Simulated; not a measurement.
Si₂H₇ (charge +1): geometry relaxation (part 1 of 2)

System: Si₂H₇, charge +1.
Method: RKS B3LYP-D4/def2-TZVPP.

Figures and captions count atoms from 1; the log counts them from 0 in places.

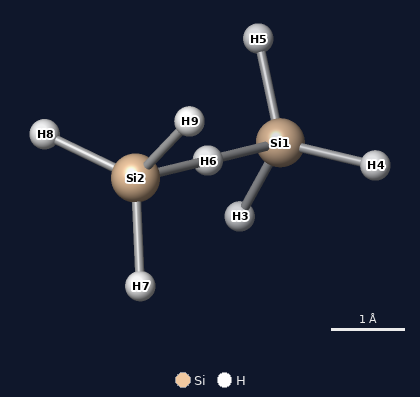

Figure 1. The input geometry (ball-and-stick view, seen at a tilt; atoms are numbered from 1 in the order of the input). Bond lengths as drawn: H–Si 1.49 to 1.64 Å.

The input:
```yaml
crystal:
  periodic: [false, false, false]
  atoms:
    - { symbol: Si, position_ang: [1.28234291, 0.28701183, -0.98125697] }
    - { symbol: Si, position_ang: [-1.2817458, -0.28816015, 0.98157827] }
    - { symbol: H, position_ang: [2.13941807, -0.87571734, -0.61210079] }
    - { symbol: H, position_ang: [1.68517353, 1.62702285, -0.46658571] }
    - { symbol: H, position_ang: [0.59206024, 0.23861409, -2.30184815] }
    - { symbol: H, position_ang: [0.00143525, -0.00297245, 0.00094172] }
    - { symbol: H, position_ang: [-0.55825461, -0.54622756, 2.25937148] }
    - { symbol: H, position_ang: [-1.86982994, -1.4629686, 0.27675623] }
    - { symbol: H, position_ang: [-1.98771963, 1.01784733, 0.84469394] }
total_charge: 1
basis:
  gaussian: { orbitals: def2-TZVPP }
hamiltonian:
  xc: { name: B3LYP }
  dispersion: d4
relax:
  f_tol: 0.002
  max_steps: 150
```

Machine: 4 threads of Intel Xeon @ 2.50GHz (Skylake/Cascade Lake), 189 GiB of memory available, shared host.

Run as:
```bash
dft run input.yaml --threads 4 --pin off --max-ram 10240MiB --backend cpu --events-out ev --progress --plain --runs-dir out
```

Output:
```
The last accepted step is kept in [file] (removed where the run ends without a failure and the disk answers)
Engine: dft, x86_64-unknown-linux-gnu
Functional definition: B3LYP
  parameter a0 = 0.2
  parameter ax = 0.72
  parameter ac = 0.81
  exchange = (1 - a0 - ax)*slater_x + ax*b88_x + a0*exact_x
  correlation = (1 - ac)*vwn_rpa_c + ac*lyp_c
995 factors; their error is unknown
mean field evaluation 1: about -15861.7006 eV, gradient 1.5e1 eV
mean field evaluation 2: about -15862.3608 eV, gradient 7.7e0 eV
mean field evaluation 4: about -15862.5345 eV, gradient 1.2e-1 eV
mean field evaluation 8: about -15862.5510 eV, gradient 2.1e-1 eV
mean field -15862.55105525 eV, -582.9379992572 hartree, gradient 9.9e-6 eV, S^2 0.000000; 0 other end points of the search recorded, 0 dependent functions left out
the calculation of the forces begins
reference -15862.55135440 eV, -582.9380102507 hartree; 17, 17 occupied and 165, 165 virtual orbitals, 995 factors
relax step   1: F+E_penalty+E_count = -15862.71976882 eV  Δ(F+E_penalty+E_count) = +0.000e0 eV  max|allowed force component| = 4.002e-1 eV/Å  Δτ_max = 0.0000 Å  (23 SCF iters, accepted)
these checks for a lower state are left out or cut short: starts, cluster_reference, orbital_swaps, neighbouring_geometries, increment
995 factors; their error is unknown
mean field evaluation 16: about -15862.5647 eV, gradient 2.4e0 eV
mean field -15862.58689692 eV, -582.9393164142 hartree, gradient 1.8e-5 eV, S^2 0.000000; 0 other end points of the search recorded, 0 dependent functions left out
[... from here on the field's lines of each further geometry are left out, up to the last ...]
relax step   2: F+E_penalty+E_count = -15862.75641176 eV  Δ(F+E_penalty+E_count) = -3.664e-2 eV  max|allowed force component| = 1.024e-1 eV/Å  Δτ_max = 0.0237 Å  (25 SCF iters, accepted)
relax step   3: F+E_penalty+E_count = -15862.75901322 eV  Δ(F+E_penalty+E_count) = -2.601e-3 eV  max|allowed force component| = 1.578e-2 eV/Å  Δτ_max = 0.0152 Å  (26 SCF iters, accepted)
relax step   4: F+E_penalty+E_count = -15862.75907744 eV  Δ(F+E_penalty+E_count) = -6.422e-5 eV  max|allowed force component| = 3.510e-3 eV/Å  Δτ_max = 0.0036 Å  (27 SCF iters, accepted)
relax step   5: F+E_penalty+E_count = -15862.75908535 eV  Δ(F+E_penalty+E_count) = -7.915e-6 eV  max|allowed force component| = 1.250e-3 eV/Å  Δτ_max = 0.0008 Å  (17 SCF iters, accepted)
relax step   6: F+E_penalty+E_count = -15862.75909955 eV  Δ(F+E_penalty+E_count) = -1.420e-5 eV  max|allowed force component| = 2.130e-3 eV/Å  Δτ_max = 0.0022 Å  (19 SCF iters, accepted)
relax step   7: F+E_penalty+E_count = -15862.75914973 eV  Δ(F+E_penalty+E_count) = -5.018e-5 eV  max|allowed force component| = 6.855e-3 eV/Å  Δτ_max = 0.0102 Å  (25 SCF iters, accepted)
relax step   8: F+E_penalty+E_count = -15862.75923136 eV  Δ(F+E_penalty+E_count) = -8.163e-5 eV  max|allowed force component| = 1.361e-2 eV/Å  Δτ_max = 0.0209 Å  (24 SCF iters, accepted)
relax step   9: F+E_penalty+E_count = -15862.75931730 eV  Δ(F+E_penalty+E_count) = -8.594e-5 eV  max|allowed force component| = 1.954e-2 eV/Å  Δτ_max = 0.0210 Å  (24 SCF iters, accepted)
relax step  10: F+E_penalty+E_count = -15862.75941754 eV  Δ(F+E_penalty+E_count) = -1.002e-4 eV  max|allowed force component| = 2.068e-2 eV/Å  Δτ_max = 0.0195 Å  (25 SCF iters, accepted)
relax step  11: F+E_penalty+E_count = -15862.75952269 eV  Δ(F+E_penalty+E_count) = -1.052e-4 eV  max|allowed force component| = 1.817e-2 eV/Å  Δτ_max = 0.0216 Å  (25 SCF iters, accepted)
relax step  12: F+E_penalty+E_count = -15862.75960912 eV  Δ(F+E_penalty+E_count) = -8.643e-5 eV  max|allowed force component| = 1.584e-2 eV/Å  Δτ_max = 0.0268 Å  (24 SCF iters, accepted)
relax step  13: F+E_penalty+E_count = -15862.75962455 eV  Δ(F+E_penalty+E_count) = -1.543e-5 eV  max|allowed force component| = 2.069e-2 eV/Å  Δτ_max = 0.0252 Å  (25 SCF iters, accepted)
relax step  14: F+E_penalty+E_count = -15862.75972408 eV  Δ(F+E_penalty+E_count) = -9.953e-5 eV  max|allowed force component| = 1.037e-2 eV/Å  Δτ_max = 0.0185 Å  (25 SCF iters, accepted)
relax step  15: F+E_penalty+E_count = -15862.75978449 eV  Δ(F+E_penalty+E_count) = -6.042e-5 eV  max|allowed force component| = 8.304e-3 eV/Å  Δτ_max = 0.0189 Å  (25 SCF iters, accepted)
relax step  16: F+E_penalty+E_count = -15862.75984128 eV  Δ(F+E_penalty+E_count) = -5.679e-5 eV  max|allowed force component| = 4.246e-2 eV/Å  Δτ_max = 0.0819 Å  (24 SCF iters, accepted)
relax step  17: F+E_penalty+E_count = -15862.76008184 eV  Δ(F+E_penalty+E_count) = -2.406e-4 eV  max|allowed force component| = 2.520e-2 eV/Å  Δτ_max = 0.0166 Å  (25 SCF iters, accepted)
relax step  18: F+E_penalty+E_count = -15862.76044740 eV  Δ(F+E_penalty+E_count) = -3.656e-4 eV  max|allowed force component| = 2.220e-2 eV/Å  Δτ_max = 0.0244 Å  (25 SCF iters, accepted)
relax step  19: F+E_penalty+E_count = -15862.76194338 eV  Δ(F+E_penalty+E_count) = -1.496e-3 eV  max|allowed force component| = 1.166e-1 eV/Å  Δτ_max = 0.1955 Å  (25 SCF iters, accepted)
relax step  20: F+E_penalty+E_count = -15862.76439392 eV  Δ(F+E_penalty+E_count) = -2.451e-3 eV  max|allowed force component| = 1.065e-1 eV/Å  Δτ_max = 0.0266 Å  (25 SCF iters, accepted)
relax step  21: F+E_penalty+E_count = -15862.76735267 eV  Δ(F+E_penalty+E_count) = -2.959e-3 eV  max|allowed force component| = 4.130e-2 eV/Å  Δτ_max = 0.0674 Å  (25 SCF iters, accepted)
relax step  22: F+E_penalty+E_count = -15862.76864854 eV  Δ(F+E_penalty+E_count) = -1.296e-3 eV  max|allowed force component| = 7.834e-2 eV/Å  Δτ_max = 0.1531 Å  (24 SCF iters, accepted)
relax step  23: F+E_penalty+E_count = -15862.76968693 eV  Δ(F+E_penalty+E_count) = -1.038e-3 eV  max|allowed force component| = 4.523e-2 eV/Å  Δτ_max = 0.0335 Å  (25 SCF iters, accepted)
relax step  24: F+E_penalty+E_count = -15862.76998776 eV  Δ(F+E_penalty+E_count) = -3.008e-4 eV  max|allowed force component| = 5.875e-3 eV/Å  Δτ_max = 0.0157 Å  (25 SCF iters, accepted)
relax step  25: F+E_penalty+E_count = -15862.77003728 eV  Δ(F+E_penalty+E_count) = -4.952e-5 eV  max|allowed force component| = 5.941e-3 eV/Å  Δτ_max = 0.0095 Å  (25 SCF iters, accepted)
relax step  26: F+E_penalty+E_count = -15862.77008837 eV  Δ(F+E_penalty+E_count) = -5.109e-5 eV  max|allowed force component| = 6.756e-3 eV/Å  Δτ_max = 0.0230 Å  (24 SCF iters, accepted)
relax step  27: F+E_penalty+E_count = -15862.77009000 eV  Δ(F+E_penalty+E_count) = -1.630e-6 eV  max|allowed force component| = 3.756e-3 eV/Å  Δτ_max = 0.0066 Å  (26 SCF iters, accepted)
the calculation of the forces begins
reference -15862.59406271 eV, -582.9395797520 hartree; 17, 17 occupied and 165, 165 virtual orbitals, 995 factors
relax step  28: F+E_penalty+E_count = -15862.77009716 eV  Δ(F+E_penalty+E_count) = -7.161e-6 eV  max|allowed force component| = 9.709e-4 eV/Å  Δτ_max = 0.0026 Å  (19 SCF iters, accepted)
```

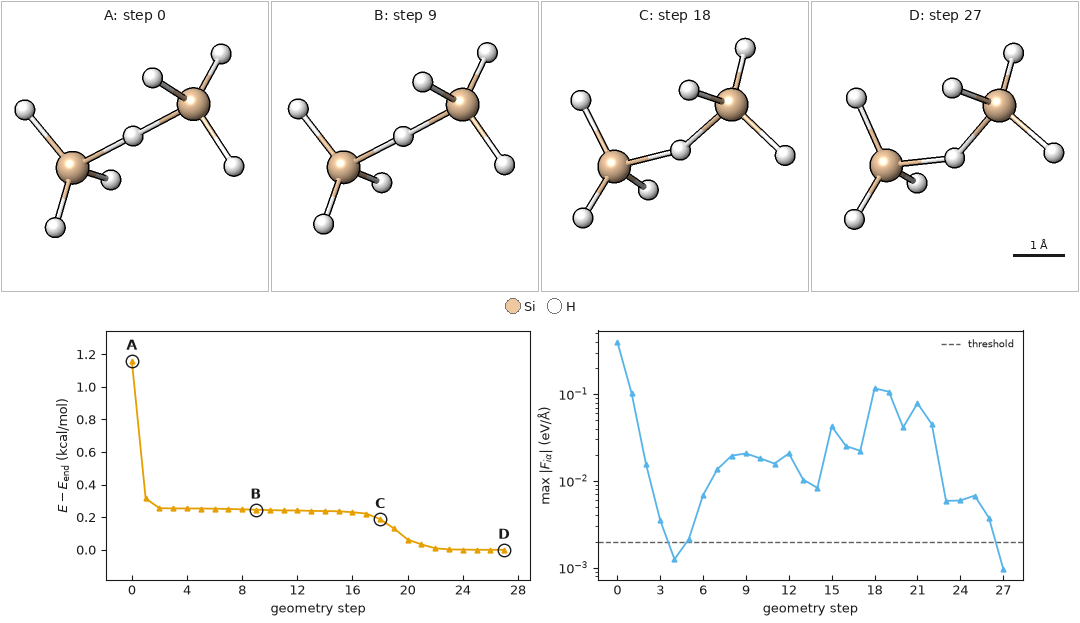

Figure 2. Frames of the relaxation (ball-and-stick view, seen at a tilt) above the curves, on which the letters mark them (the first geometry is step 0 here and step 1 in the log).

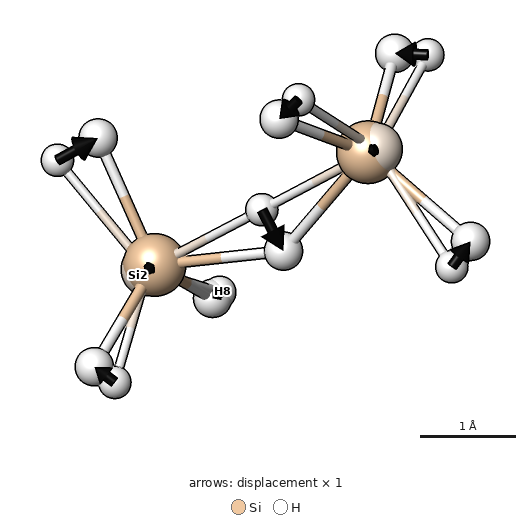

Figure 3. Start (faint) and end (solid) with the displacements as black arrows, at true length (ball-and-stick view, seen at a tilt). The two geometries are laid on each other by the best rigid fit. The energy falls by 1.16 kcal/mol in 27 geometry steps. The largest force component goes from 0.4 to 0.00097 eV/Å. The atom that moves furthest after the best rigid fit is H9 (0.51 Å). By element the largest moves are H 0.51 Å, Si 0.10 Å. Among the contacts that change: Si1–H3 1.491 → 1.467 Å, Si1–H6 1.640 → 1.621 Å. Among the angles that change: Si1–H6–Si2 179.8° → 143.7°, H6–Si2–H9 99.4° → 102.6°, H3–Si1–H6 99.4° → 96.3°. (Atoms are counted from 1 in the order of the input.)

```
995 factors; their error is unknown
mean field -15862.59377077 eV, -582.9395690236 hartree, gradient 1.6e-5 eV, S^2 0.000000; 1 other end points of the search recorded, 0 dependent functions left out
the calculation of the forces begins
reference -15862.59406271 eV, -582.9395797520 hartree; 17, 17 occupied and 165, 165 virtual orbitals, 995 factors
Total energy: -15862.77038910 eV, -582.9460596273 hartree
Atom 0 at     1.196833     0.278153    -0.928858 Å, force     0.000025     0.000411    -0.000971 eV/Å
Atom 1 at    -1.205088    -0.261539     0.923275 Å, force    -0.000595     0.000540     0.000885 eV/Å
Atom 2 at     2.211907    -0.780842    -0.931809 Å, force    -0.000035     0.000248    -0.000082 eV/Å
Atom 3 at     1.526940     1.529415    -0.239427 Å, force    -0.000290    -0.000701    -0.000174 eV/Å
Atom 4 at     0.325258     0.381591    -2.103467 Å, force     0.000625     0.000060     0.000432 eV/Å
Atom 5 at     0.206714    -0.425822     0.144979 Å, force    -0.000468    -0.000167     0.000670 eV/Å
Atom 6 at    -0.694311    -0.312755     2.296905 Å, force    -0.000105    -0.000110    -0.000654 eV/Å
Atom 7 at    -1.879837    -1.452274     0.396908 Å, force     0.000505     0.000118    -0.000100 eV/Å
Atom 8 at    -1.685536     1.038523     0.443045 Å, force     0.000338    -0.000401    -0.000006 eV/Å
Dipole moment:     0.002190    -0.005160     0.001994 e Å
```

Trajectory as extended XYZ (Å, eV, eV/Å), 24 of the 28 frames kept, from step=1 to step=28:
```
9
Properties=species:S:1:pos:R:3:forces:R:3 step=1 energy=-15862.71977
Si    1.2823    0.2870   -0.9813   -0.0280  -0.0060   0.0212
Si   -1.2817   -0.2882    0.9816    0.0277   0.0066  -0.0215
H     2.1394   -0.8757   -0.6121   -0.2492   0.3496  -0.1176
H     1.6852    1.6270   -0.4666   -0.1119  -0.4002  -0.1596
H     0.5921    0.2386   -2.3018    0.2148   0.0173   0.3895
H     0.0014   -0.0030    0.0009   -0.0001   0.0002  -0.0001
H    -0.5583   -0.5462    2.2594   -0.2249   0.0765  -0.3764
H    -1.8698   -1.4630    0.2768    0.1688   0.3495   0.2180
H    -1.9877    1.0178    0.8447    0.2028  -0.3935   0.0464
9
Properties=species:S:1:pos:R:3:forces:R:3 step=2 energy=-15862.75641
Si    1.2687    0.2840   -0.9708    0.0005   0.0002  -0.0004
Si   -1.2681   -0.2851    0.9711   -0.0006   0.0000   0.0004
H     2.1198   -0.8625   -0.6117   -0.0698   0.0840  -0.0235
H     1.6725    1.6071   -0.4668   -0.0352  -0.1010  -0.0327
H     0.5932    0.2384   -2.2783    0.0448   0.0033   0.1024
H     0.0015   -0.0031    0.0010    0.0000   0.0000   0.0000
H    -0.5601   -0.5401    2.2366   -0.0476   0.0215  -0.0988
H    -1.8536   -1.4462    0.2806    0.0501   0.0876   0.0481
H    -1.9710    1.0020    0.8398    0.0577  -0.0957   0.0046
9
Properties=species:S:1:pos:R:3:forces:R:3 step=3 energy=-15862.75901
Si    1.2622    0.2825   -0.9658   -0.0158  -0.0035   0.0120
Si   -1.2616   -0.2836    0.9661    0.0157   0.0036  -0.0121
H     2.1058   -0.8614   -0.6060    0.0073  -0.0022  -0.0044
H     1.6614    1.5994   -0.4598    0.0074   0.0040  -0.0022
H     0.5850    0.2375   -2.2655    0.0037   0.0024  -0.0075
H     0.0015   -0.0032    0.0010    0.0001  -0.0002   0.0001
H    -0.5524   -0.5356    2.2244   -0.0040  -0.0007   0.0077
H    -1.8404   -1.4404    0.2759   -0.0064  -0.0049   0.0033
H    -1.9587    0.9992    0.8313   -0.0080   0.0015   0.0030
9
Properties=species:S:1:pos:R:3:forces:R:3 step=5 energy=-15862.75908
Si    1.2623    0.2825   -0.9659    0.0007   0.0002  -0.0006
Si   -1.2617   -0.2836    0.9662   -0.0007  -0.0001   0.0005
H     2.1075   -0.8614   -0.6089   -0.0007  -0.0008  -0.0007
H     1.6645    1.5991   -0.4607    0.0005  -0.0005   0.0011
H     0.5872    0.2394   -2.2670   -0.0005   0.0012   0.0002
H     0.0016   -0.0033    0.0010    0.0001  -0.0002   0.0001
H    -0.5549   -0.5347    2.2263    0.0002   0.0013   0.0002
H    -1.8420   -1.4416    0.2786    0.0009  -0.0008   0.0005
H    -1.9616    0.9980    0.8319   -0.0004  -0.0003  -0.0012
9
Properties=species:S:1:pos:R:3:forces:R:3 step=6 energy=-15862.75910
Si    1.2623    0.2826   -0.9660   -0.0019  -0.0003   0.0014
Si   -1.2618   -0.2836    0.9663    0.0018   0.0005  -0.0015
H     2.1064   -0.8627   -0.6102   -0.0006   0.0009  -0.0020
H     1.6654    1.5983   -0.4589    0.0011  -0.0019  -0.0004
H     0.5863    0.2414   -2.2667    0.0014   0.0014   0.0010
H     0.0017   -0.0034    0.0011    0.0001  -0.0002   0.0001
H    -0.5546   -0.5326    2.2267   -0.0018   0.0013  -0.0005
H    -1.8405   -1.4429    0.2794    0.0005   0.0004   0.0021
H    -1.9623    0.9975    0.8299   -0.0006  -0.0021  -0.0002
```

Time and hardware: the B3LYP-D4/def2-TZVPP relaxation behind this (9 atoms in its input) needed 88 s on 4 threads of Intel Xeon at 2.5 GHz (Skylake/Cascade Lake). The machine was shared with other jobs. The program was a development build.
